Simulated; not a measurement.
# Molecular dynamics of CH$_{6}$ClNSSi (part 1 of 3)

CH$_{6}$ClNSSi, computed with RKS PBE0/6-31G.

One setting was made poor on purpose. It belongs to a series of runs on one base structure; here: dynamics from the last frame of an earlier run. Figures and captions count atoms from 1; the log counts them from 0 in places.

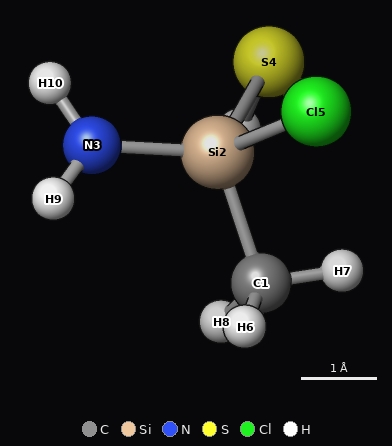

*The structure as given in the input (ball-and-stick view, seen at a tilt; atoms are numbered from 1 in the order of the input).*

Bond lengths as drawn: Cl–Si 2.22 Å, C–H 1.12 to 1.13 Å, C–Si 1.85 Å, H–N 1.01 to 1.05 Å, H–S 1.40 Å, N–Si 1.76 Å and S–Si 2.22 Å.

The input:
```yaml
crystal:
  periodic: [false, false, false]
  atoms:
    - { symbol: C, position_ang: [-1.016017, 1.008663, -0.226914] }
    - { symbol: Si, position_ang: [0.434469, 0.026535, 0.380042] }
    - { symbol: "N", position_ang: [1.235744, -0.844878, -0.915798] }
    - { symbol: S, position_ang: [-0.107519, -1.060341, 2.233768] }
    - { symbol: Cl, position_ang: [1.671816, 1.748468, 1.023519] }
    - { symbol: H, position_ang: [-0.700802, 1.680658, -1.082097] }
    - { symbol: H, position_ang: [-1.308454, 1.543129, 0.71242] }
    - { symbol: H, position_ang: [-1.829815, 0.329445, -0.610606] }
    - { symbol: H, position_ang: [1.272327, -0.555728, -1.924699] }
    - { symbol: H, position_ang: [1.866399, -1.617376, -0.760313] }
    - { symbol: H, position_ang: [-1.316393, -1.570757, 1.760087] }
basis:
  gaussian: { orbitals: "6-31G" }
hamiltonian:
  xc: pbe0
md:
  timestep: 0.5
  n_steps: 250
  ensemble: nvt_langevin
  temperature: 700.0
  initial_velocities: maxwell_boltzmann
  seed: 261517
  friction: 1.0
scf:
  lower_state_search: "off"
```

Machine: 2 threads of Arm Neoverse N1, 16 GiB of memory available, shared host.

Run as:
```bash
dft run input.yaml --threads 2 --pin off --max-ram 3072MiB --backend cpu --events-out ev --progress --plain --runs-dir out
```

What the program printed:
```
Engine: dft, aarch64-unknown-linux-gnu
Functional definition: PBE0
  parameter a = 0.25
  parameter kappa = 0.804
  parameter beta = 0.06672455060314922
  exchange = (1 - a)*pbe_x(kappa = kappa, mu = beta*pi^2/3) + a*exact_x
  correlation = pbe_c(beta = beta)
these checks for a lower state are left out or cut short: stability, starts, cluster_reference, orbital_swaps, neighbouring_geometries, increment
930 factors; integrals over basis functions are off by at most 1.7e-4 eV
mean field evaluation 1: about -33837.2959 eV, gradient 5.8e1 eV
mean field evaluation 2: about -33831.0983 eV, gradient 7.5e1 eV
mean field evaluation 4: about -33844.7710 eV, gradient 2.4e0 eV
mean field evaluation 8: about -33844.7806 eV, gradient 3.9e-2 eV
mean field evaluation 16: about -33844.7806 eV, gradient 1.5e-6 eV
mean field -33844.78057303 eV, -1243.7727452426 hartree, gradient 1.5e-6 eV, S^2 0.000000; 0 other end points of the search recorded, 0 dependent functions left out
the calculation of the forces begins
reference -33844.78059821 eV, -1243.7727461681 hartree; 33, 33 occupied and 36, 36 virtual orbitals, 930 factors
md step     0: t =     0.00 fs  T =   636.4 K  F+E_penalty+E_count = -33844.78057303 eV  E_kin = 0.904820 eV  (14 SCF iters)
these checks for a lower state are left out or cut short: stability, starts, cluster_reference, orbital_swaps, neighbouring_geometries, increment
930 factors; integrals over basis functions are off by at most 1.7e-4 eV
mean field -33844.78415895 eV, -1243.7728770226 hartree, gradient 1.3e-6 eV, S^2 0.000000; 0 other end points of the search recorded, 0 dependent functions left out
the calculation of the forces begins
reference -33844.78418409 eV, -1243.7728779466 hartree; 33, 33 occupied and 36, 36 virtual orbitals, 930 factors
md step     1: t =     0.50 fs  T =   517.3 K  F+E_penalty+E_count = -33844.78415895 eV  E_kin = 0.735477 eV  (19 SCF iters)
[... from here on the SCF iterations and repeated set-up lines of each step are left out, up to the last step ...]
md step     2: t =     1.00 fs  T =   556.4 K  F+E_penalty+E_count = -33844.79228335 eV  E_kin = 0.791122 eV  (19 SCF iters)
md step     3: t =     1.50 fs  T =   639.0 K  F+E_penalty+E_count = -33844.78933486 eV  E_kin = 0.908545 eV  (19 SCF iters)
md step     4: t =     2.00 fs  T =   468.9 K  F+E_penalty+E_count = -33844.79273774 eV  E_kin = 0.666706 eV  (19 SCF iters)
md step     5: t =     2.50 fs  T =   921.5 K  F+E_penalty+E_count = -33844.80642065 eV  E_kin = 1.310249 eV  (19 SCF iters)
md step     6: t =     3.00 fs  T =   889.4 K  F+E_penalty+E_count = -33844.77816651 eV  E_kin = 1.264606 eV  (19 SCF iters)
md step     7: t =     3.50 fs  T =   624.5 K  F+E_penalty+E_count = -33844.69770320 eV  E_kin = 0.887941 eV  (19 SCF iters)
md step     8: t =     4.00 fs  T =   458.5 K  F+E_penalty+E_count = -33844.64337972 eV  E_kin = 0.651877 eV  (19 SCF iters)
md step     9: t =     4.50 fs  T =   472.0 K  F+E_penalty+E_count = -33844.62400168 eV  E_kin = 0.671137 eV  (19 SCF iters)
md step    10: t =     5.00 fs  T =   669.8 K  F+E_penalty+E_count = -33844.61781142 eV  E_kin = 0.952316 eV  (19 SCF iters)
md step    11: t =     5.50 fs  T =   750.0 K  F+E_penalty+E_count = -33844.62328042 eV  E_kin = 1.066451 eV  (19 SCF iters)
md step    12: t =     6.00 fs  T =   673.0 K  F+E_penalty+E_count = -33844.58995764 eV  E_kin = 0.956843 eV  (19 SCF iters)
md step    13: t =     6.50 fs  T =   591.0 K  F+E_penalty+E_count = -33844.57677975 eV  E_kin = 0.840258 eV  (19 SCF iters)
md step    14: t =     7.00 fs  T =   857.4 K  F+E_penalty+E_count = -33844.61986277 eV  E_kin = 1.219061 eV  (19 SCF iters)
md step    15: t =     7.50 fs  T =   913.0 K  F+E_penalty+E_count = -33844.64091888 eV  E_kin = 1.298180 eV  (19 SCF iters)
md step    16: t =     8.00 fs  T =   681.5 K  F+E_penalty+E_count = -33844.62745851 eV  E_kin = 0.969030 eV  (19 SCF iters)
md step    17: t =     8.50 fs  T =   568.9 K  F+E_penalty+E_count = -33844.60212612 eV  E_kin = 0.808879 eV  (19 SCF iters)
md step    18: t =     9.00 fs  T =  1071.5 K  F+E_penalty+E_count = -33844.59327370 eV  E_kin = 1.523519 eV  (19 SCF iters)
md step    19: t =     9.50 fs  T =   821.2 K  F+E_penalty+E_count = -33844.56133015 eV  E_kin = 1.167695 eV  (19 SCF iters)
md step    20: t =    10.00 fs  T =   879.8 K  F+E_penalty+E_count = -33844.47083574 eV  E_kin = 1.250902 eV  (19 SCF iters)
md step    21: t =    10.50 fs  T =   771.2 K  F+E_penalty+E_count = -33844.36111480 eV  E_kin = 1.096528 eV  (19 SCF iters)
md step    22: t =    11.00 fs  T =   848.9 K  F+E_penalty+E_count = -33844.25796327 eV  E_kin = 1.207084 eV  (19 SCF iters)
md step    23: t =    11.50 fs  T =   773.8 K  F+E_penalty+E_count = -33844.24514901 eV  E_kin = 1.100292 eV  (19 SCF iters)
md step    24: t =    12.00 fs  T =   583.2 K  F+E_penalty+E_count = -33844.32124227 eV  E_kin = 0.829246 eV  (19 SCF iters)
md step    25: t =    12.50 fs  T =   893.0 K  F+E_penalty+E_count = -33844.38167191 eV  E_kin = 1.269737 eV  (19 SCF iters)
md step    26: t =    13.00 fs  T =   698.4 K  F+E_penalty+E_count = -33844.41938975 eV  E_kin = 0.992970 eV  (19 SCF iters)
md step    27: t =    13.50 fs  T =   692.0 K  F+E_penalty+E_count = -33844.45866105 eV  E_kin = 0.983957 eV  (19 SCF iters)
md step    28: t =    14.00 fs  T =   894.7 K  F+E_penalty+E_count = -33844.49650134 eV  E_kin = 1.272195 eV  (19 SCF iters)
md step    29: t =    14.50 fs  T =   820.0 K  F+E_penalty+E_count = -33844.53151778 eV  E_kin = 1.165935 eV  (19 SCF iters)
md step    30: t =    15.00 fs  T =   676.5 K  F+E_penalty+E_count = -33844.60887638 eV  E_kin = 0.961944 eV  (19 SCF iters)
md step    31: t =    15.50 fs  T =   700.7 K  F+E_penalty+E_count = -33844.68448538 eV  E_kin = 0.996328 eV  (19 SCF iters)
md step    32: t =    16.00 fs  T =   692.6 K  F+E_penalty+E_count = -33844.73078190 eV  E_kin = 0.984754 eV  (19 SCF iters)
md step    33: t =    16.50 fs  T =   503.5 K  F+E_penalty+E_count = -33844.73389265 eV  E_kin = 0.715942 eV  (19 SCF iters)
md step    34: t =    17.00 fs  T =   540.9 K  F+E_penalty+E_count = -33844.70592341 eV  E_kin = 0.769054 eV  (19 SCF iters)
md step    35: t =    17.50 fs  T =   580.2 K  F+E_penalty+E_count = -33844.67713122 eV  E_kin = 0.824987 eV  (19 SCF iters)
md step    36: t =    18.00 fs  T =   592.7 K  F+E_penalty+E_count = -33844.64575113 eV  E_kin = 0.842761 eV  (19 SCF iters)
md step    37: t =    18.50 fs  T =   562.4 K  F+E_penalty+E_count = -33844.59134228 eV  E_kin = 0.799631 eV  (19 SCF iters)
md step    38: t =    19.00 fs  T =   472.9 K  F+E_penalty+E_count = -33844.54124748 eV  E_kin = 0.672463 eV  (19 SCF iters)
md step    39: t =    19.50 fs  T =   525.0 K  F+E_penalty+E_count = -33844.49167260 eV  E_kin = 0.746522 eV  (19 SCF iters)
md step    40: t =    20.00 fs  T =   581.3 K  F+E_penalty+E_count = -33844.44150282 eV  E_kin = 0.826515 eV  (19 SCF iters)
md step    41: t =    20.50 fs  T =   652.9 K  F+E_penalty+E_count = -33844.43233037 eV  E_kin = 0.928320 eV  (19 SCF iters)
md step    42: t =    21.00 fs  T =   592.4 K  F+E_penalty+E_count = -33844.40866418 eV  E_kin = 0.842365 eV  (19 SCF iters)
md step    43: t =    21.50 fs  T =   696.8 K  F+E_penalty+E_count = -33844.38335751 eV  E_kin = 0.990789 eV  (19 SCF iters)
md step    44: t =    22.00 fs  T =   506.7 K  F+E_penalty+E_count = -33844.42833124 eV  E_kin = 0.720522 eV  (19 SCF iters)
md step    45: t =    22.50 fs  T =   584.6 K  F+E_penalty+E_count = -33844.50267028 eV  E_kin = 0.831212 eV  (19 SCF iters)
md step    46: t =    23.00 fs  T =   832.4 K  F+E_penalty+E_count = -33844.56326624 eV  E_kin = 1.183575 eV  (19 SCF iters)
md step    47: t =    23.50 fs  T =   922.2 K  F+E_penalty+E_count = -33844.58465061 eV  E_kin = 1.311278 eV  (19 SCF iters)
md step    48: t =    24.00 fs  T =   933.2 K  F+E_penalty+E_count = -33844.55742437 eV  E_kin = 1.326936 eV  (19 SCF iters)
md step    49: t =    24.50 fs  T =   672.4 K  F+E_penalty+E_count = -33844.51447345 eV  E_kin = 0.956084 eV  (19 SCF iters)
md step    50: t =    25.00 fs  T =   805.6 K  F+E_penalty+E_count = -33844.47703935 eV  E_kin = 1.145437 eV  (19 SCF iters)
md step    51: t =    25.50 fs  T =   510.8 K  F+E_penalty+E_count = -33844.43264307 eV  E_kin = 0.726297 eV  (19 SCF iters)
md step    52: t =    26.00 fs  T =   871.5 K  F+E_penalty+E_count = -33844.42822575 eV  E_kin = 1.239217 eV  (19 SCF iters)
md step    53: t =    26.50 fs  T =   700.4 K  F+E_penalty+E_count = -33844.42923537 eV  E_kin = 0.995887 eV  (19 SCF iters)
md step    54: t =    27.00 fs  T =   653.8 K  F+E_penalty+E_count = -33844.41877903 eV  E_kin = 0.929644 eV  (19 SCF iters)
md step    55: t =    27.50 fs  T =   567.5 K  F+E_penalty+E_count = -33844.40926531 eV  E_kin = 0.806903 eV  (19 SCF iters)
md step    56: t =    28.00 fs  T =   812.8 K  F+E_penalty+E_count = -33844.36661310 eV  E_kin = 1.155688 eV  (19 SCF iters)
md step    57: t =    28.50 fs  T =   657.8 K  F+E_penalty+E_count = -33844.37405572 eV  E_kin = 0.935258 eV  (19 SCF iters)
md step    58: t =    29.00 fs  T =   824.6 K  F+E_penalty+E_count = -33844.40025614 eV  E_kin = 1.172396 eV  (19 SCF iters)
md step    59: t =    29.50 fs  T =   767.3 K  F+E_penalty+E_count = -33844.44904176 eV  E_kin = 1.090990 eV  (19 SCF iters)
md step    60: t =    30.00 fs  T =   858.2 K  F+E_penalty+E_count = -33844.51633619 eV  E_kin = 1.220218 eV  (19 SCF iters)
md step    61: t =    30.50 fs  T =   592.2 K  F+E_penalty+E_count = -33844.52603386 eV  E_kin = 0.842056 eV  (19 SCF iters)
md step    62: t =    31.00 fs  T =   502.8 K  F+E_penalty+E_count = -33844.50265147 eV  E_kin = 0.714971 eV  (19 SCF iters)
md step    63: t =    31.50 fs  T =   707.3 K  F+E_penalty+E_count = -33844.46670986 eV  E_kin = 1.005642 eV  (19 SCF iters)
md step    64: t =    32.00 fs  T =   645.2 K  F+E_penalty+E_count = -33844.39750652 eV  E_kin = 0.917435 eV  (19 SCF iters)
md step    65: t =    32.50 fs  T =   870.7 K  F+E_penalty+E_count = -33844.30830507 eV  E_kin = 1.237972 eV  (19 SCF iters)
md step    66: t =    33.00 fs  T =   533.6 K  F+E_penalty+E_count = -33844.29157581 eV  E_kin = 0.758695 eV  (19 SCF iters)
md step    67: t =    33.50 fs  T =   599.1 K  F+E_penalty+E_count = -33844.31770294 eV  E_kin = 0.851843 eV  (19 SCF iters)
md step    68: t =    34.00 fs  T =   888.6 K  F+E_penalty+E_count = -33844.32341816 eV  E_kin = 1.263492 eV  (19 SCF iters)
md step    69: t =    34.50 fs  T =   682.3 K  F+E_penalty+E_count = -33844.28322285 eV  E_kin = 0.970123 eV  (19 SCF iters)
md step    70: t =    35.00 fs  T =   669.8 K  F+E_penalty+E_count = -33844.20226247 eV  E_kin = 0.952409 eV  (19 SCF iters)
md step    71: t =    35.50 fs  T =   644.4 K  F+E_penalty+E_count = -33844.16121005 eV  E_kin = 0.916230 eV  (19 SCF iters)
md step    72: t =    36.00 fs  T =   637.4 K  F+E_penalty+E_count = -33844.17972215 eV  E_kin = 0.906223 eV  (19 SCF iters)
md step    73: t =    36.50 fs  T =   772.2 K  F+E_penalty+E_count = -33844.22350708 eV  E_kin = 1.098001 eV  (19 SCF iters)
md step    74: t =    37.00 fs  T =   563.9 K  F+E_penalty+E_count = -33844.29716659 eV  E_kin = 0.801805 eV  (19 SCF iters)
md step    75: t =    37.50 fs  T =   472.3 K  F+E_penalty+E_count = -33844.33256229 eV  E_kin = 0.671562 eV  (19 SCF iters)
md step    76: t =    38.00 fs  T =   866.2 K  F+E_penalty+E_count = -33844.27649624 eV  E_kin = 1.231630 eV  (19 SCF iters)
md step    77: t =    38.50 fs  T =   651.5 K  F+E_penalty+E_count = -33844.20109348 eV  E_kin = 0.926345 eV  (19 SCF iters)
md step    78: t =    39.00 fs  T =   473.8 K  F+E_penalty+E_count = -33844.18076086 eV  E_kin = 0.673676 eV  (19 SCF iters)
md step    79: t =    39.50 fs  T =   511.7 K  F+E_penalty+E_count = -33844.15531391 eV  E_kin = 0.727498 eV  (19 SCF iters)
md step    80: t =    40.00 fs  T =   647.1 K  F+E_penalty+E_count = -33844.11882152 eV  E_kin = 0.920098 eV  (19 SCF iters)
md step    81: t =    40.50 fs  T =   562.7 K  F+E_penalty+E_count = -33844.16226848 eV  E_kin = 0.800078 eV  (19 SCF iters)
md step    82: t =    41.00 fs  T =   650.4 K  F+E_penalty+E_count = -33844.26974702 eV  E_kin = 0.924750 eV  (19 SCF iters)
md step    83: t =    41.50 fs  T =   711.8 K  F+E_penalty+E_count = -33844.38279737 eV  E_kin = 1.012053 eV  (19 SCF iters)
md step    84: t =    42.00 fs  T =   630.2 K  F+E_penalty+E_count = -33844.44913530 eV  E_kin = 0.896122 eV  (19 SCF iters)
md step    85: t =    42.50 fs  T =   781.4 K  F+E_penalty+E_count = -33844.48597208 eV  E_kin = 1.111110 eV  (19 SCF iters)
md step    86: t =    43.00 fs  T =   655.6 K  F+E_penalty+E_count = -33844.50134077 eV  E_kin = 0.932200 eV  (19 SCF iters)
md step    87: t =    43.50 fs  T =   790.3 K  F+E_penalty+E_count = -33844.52368908 eV  E_kin = 1.123740 eV  (19 SCF iters)
md step    88: t =    44.00 fs  T =   630.8 K  F+E_penalty+E_count = -33844.55086044 eV  E_kin = 0.896876 eV  (19 SCF iters)
md step    89: t =    44.50 fs  T =   590.0 K  F+E_penalty+E_count = -33844.56054981 eV  E_kin = 0.838920 eV  (19 SCF iters)
md step    90: t =    45.00 fs  T =   524.7 K  F+E_penalty+E_count = -33844.58028210 eV  E_kin = 0.746011 eV  (19 SCF iters)
md step    91: t =    45.50 fs  T =   802.9 K  F+E_penalty+E_count = -33844.62542083 eV  E_kin = 1.141559 eV  (19 SCF iters)
md step    92: t =    46.00 fs  T =   491.3 K  F+E_penalty+E_count = -33844.63880477 eV  E_kin = 0.698621 eV  (19 SCF iters)
md step    93: t =    46.50 fs  T =   469.3 K  F+E_penalty+E_count = -33844.63357643 eV  E_kin = 0.667242 eV  (19 SCF iters)
md step    94: t =    47.00 fs  T =   472.5 K  F+E_penalty+E_count = -33844.62884039 eV  E_kin = 0.671797 eV  (19 SCF iters)
md step    95: t =    47.50 fs  T =   493.9 K  F+E_penalty+E_count = -33844.65059040 eV  E_kin = 0.702204 eV  (19 SCF iters)
md step    96: t =    48.00 fs  T =   585.5 K  F+E_penalty+E_count = -33844.65573409 eV  E_kin = 0.832556 eV  (19 SCF iters)
md step    97: t =    48.50 fs  T =   518.8 K  F+E_penalty+E_count = -33844.62399858 eV  E_kin = 0.737633 eV  (19 SCF iters)
md step    98: t =    49.00 fs  T =   590.7 K  F+E_penalty+E_count = -33844.56793064 eV  E_kin = 0.839962 eV  (19 SCF iters)
md step    99: t =    49.50 fs  T =   544.9 K  F+E_penalty+E_count = -33844.51278888 eV  E_kin = 0.774759 eV  (19 SCF iters)
md step   100: t =    50.00 fs  T =   987.2 K  F+E_penalty+E_count = -33844.47048855 eV  E_kin = 1.403625 eV  (19 SCF iters)
md step   101: t =    50.50 fs  T =   894.8 K  F+E_penalty+E_count = -33844.43988929 eV  E_kin = 1.272279 eV  (19 SCF iters)
md step   102: t =    51.00 fs  T =   636.1 K  F+E_penalty+E_count = -33844.44669429 eV  E_kin = 0.904482 eV  (19 SCF iters)
md step   103: t =    51.50 fs  T =   770.2 K  F+E_penalty+E_count = -33844.48619139 eV  E_kin = 1.095107 eV  (19 SCF iters)
md step   104: t =    52.00 fs  T =   728.1 K  F+E_penalty+E_count = -33844.51610398 eV  E_kin = 1.035268 eV  (19 SCF iters)
md step   105: t =    52.50 fs  T =   705.6 K  F+E_penalty+E_count = -33844.52053465 eV  E_kin = 1.003316 eV  (19 SCF iters)
md step   106: t =    53.00 fs  T =   718.9 K  F+E_penalty+E_count = -33844.50580780 eV  E_kin = 1.022202 eV  (19 SCF iters)
md step   107: t =    53.50 fs  T =   703.0 K  F+E_penalty+E_count = -33844.49634836 eV  E_kin = 0.999602 eV  (19 SCF iters)
md step   108: t =    54.00 fs  T =   860.9 K  F+E_penalty+E_count = -33844.48376990 eV  E_kin = 1.224053 eV  (19 SCF iters)
```

The PBE0/6-31G dynamics run behind this (11 atoms in its input) took 13 min (wall time) on 2 threads of Arm Neoverse N1. The machine was shared, so the time is rough. The program was a development build.
